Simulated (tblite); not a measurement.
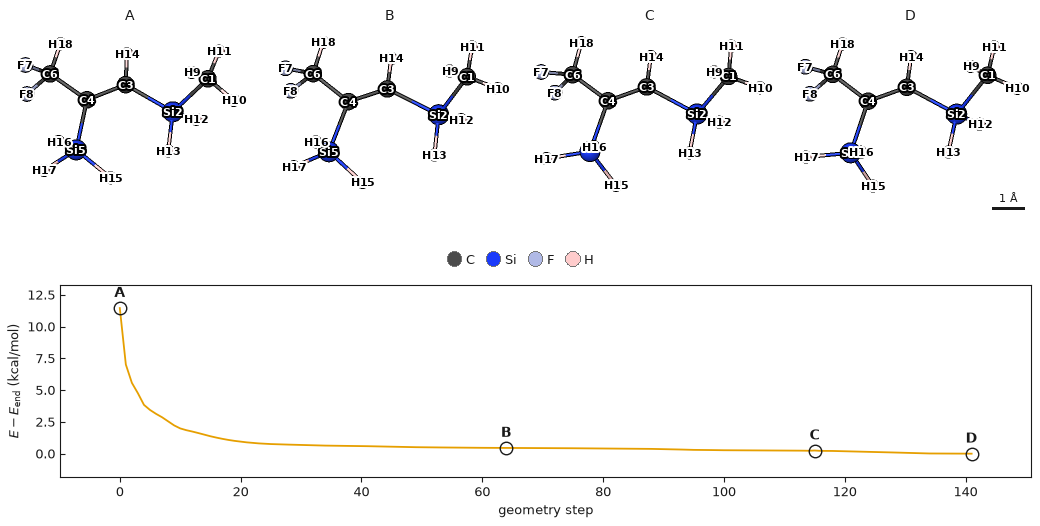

Frames of a relaxation of C4H10F2Si2, marked on the history of the run. A ball-and-stick model, seen at a tilt.

All numbers below come from GFN2-xTB geometry optimisation, gas phase in tblite. 

Describe the path.

The energy falls by 11.5 kcal/mol in 141 geometry steps. The atom that moves furthest after the best rigid fit is H15 (1.08 Å). By element the largest moves are H 1.08 Å, Si 0.21 Å, F 0.13 Å, C 0.12 Å. Among the contacts that change: Si2–Si5 3.370 → 3.641 Å, Si2–C3 1.804 → 1.887 Å, C4–Si5 1.823 → 1.898 Å, Si5–H15 1.426 → 1.464 Å. Bond angles that change, for instance: C4–Si5–H15 116.5° → 107.8°, Si2–C1–H10 104.0° → 111.1°, H9–C1–H11 114.3° → 107.5°. Among other motions, groups turn about C4–Si5 by about 40°. The run took 0.98 s on 1 thread of Arm Neoverse V2, with other jobs on the host. From step 0 to 64: H10 moves most (0.40 Å), energy −11.0 kcal/mol. From step 64 to 115: H16 moves most (0.61 Å), energy −0.20 kcal/mol. From step 115 to 141: H16 moves most (0.31 Å), energy −0.25 kcal/mol.

```tsv
step	E − E(0), kcal/mol
0	0.00
1	-4.44
2	-5.89
3	-6.71
4	-7.62
5	-8.02
6	-8.33
7	-8.59
8	-8.92
9	-9.24
10	-9.47
17	-10.29
24	-10.68
31	-10.79
38	-10.85
44	-10.90
51	-10.96
58	-10.99
65	-11.01
72	-11.03
79	-11.04
86	-11.07
93	-11.13
100	-11.19
107	-11.20
113	-11.22
120	-11.26
127	-11.35
134	-11.44
141	-11.46
```
